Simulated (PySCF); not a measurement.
## SiN2H5 (charge +1): single-point calculation

SiN2H5, charge +1, computed with HF/STO-3G, RHF (PySCF 2.14.0).

The geometry is that of the parent species in another charge or spin state. The geometry comes from this level: PBE0-D4/def2-TZVP.

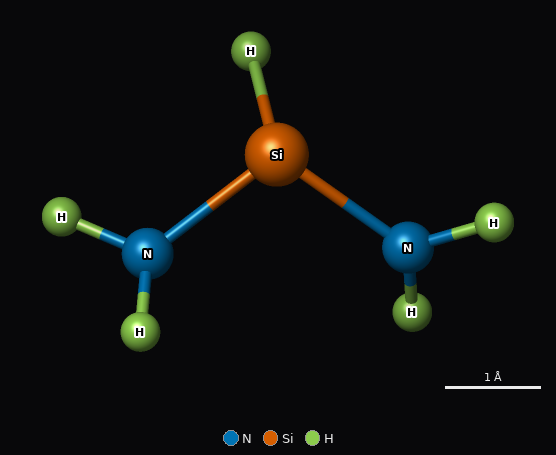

*The structure as given in the input (ball-and-stick view, seen at a tilt).*

## The input (input.py)
```python
from pyscf import gto, scf

molecule = gto.Mole()
molecule.atom = '''
N     -1.940749     1.175599    -1.451877
Si     0.997208     1.095852    -0.095809
N      1.491939    -1.989126     0.803323
H     -3.435333     0.273065    -0.688994
H     -2.450219     2.549996    -2.658467
H      1.353800     2.558878     2.315103
H      1.381012    -3.390169    -0.482258
H      2.775819    -2.382000     2.153343
'''
molecule.basis = 'sto-3g'
molecule.unit = 'bohr'
molecule.charge = 1
molecule.max_memory = 1860
molecule.verbose = 3
molecule.build()

calc0 = scf.RHF(molecule)
calc0.conv_tol = 1e-10
calc0.kernel()
if not calc0.converged:
    calc0 = calc0.newton().run(calc0.mo_coeff, calc0.mo_occ)

energy = calc0.e_tot
print('Final energy', energy)
```

Hardware: 1 thread of Intel Xeon @ 2.70GHz, 189 GiB of memory available, shared host.

Run as:
```bash
OMP_NUM_THREADS=1 python input.py
```

## The program's output
```
converged SCF energy = -395.783157248123
Final energy -395.7831572481234
```

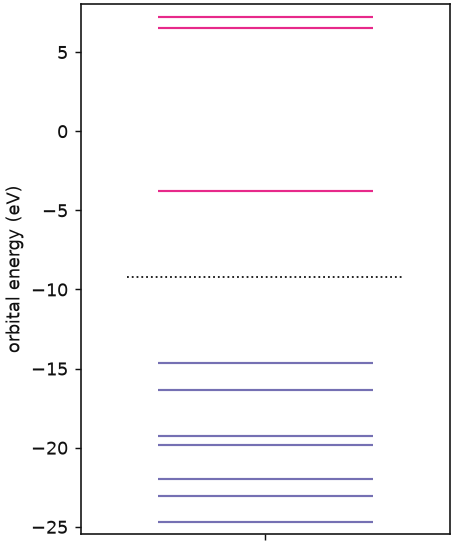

*Orbital energies near the frontier; the dotted line parts filled from empty levels, and levels within 0.02 eV of each other stand side by side.*

Highest filled −14.62 eV, lowest empty −3.76 eV, 10.86 eV apart.

## Results in brief

```csv
quantity,value
outcome,converged
total energy,−395.783157 hartree
basis functions,24
HOMO,−14.62 eV
LUMO,−3.76 eV
wall time,0.73 s
peak memory,0.1 GiB
```

## Notes

Also noted for this run: dipole of an ion depends on the origin.
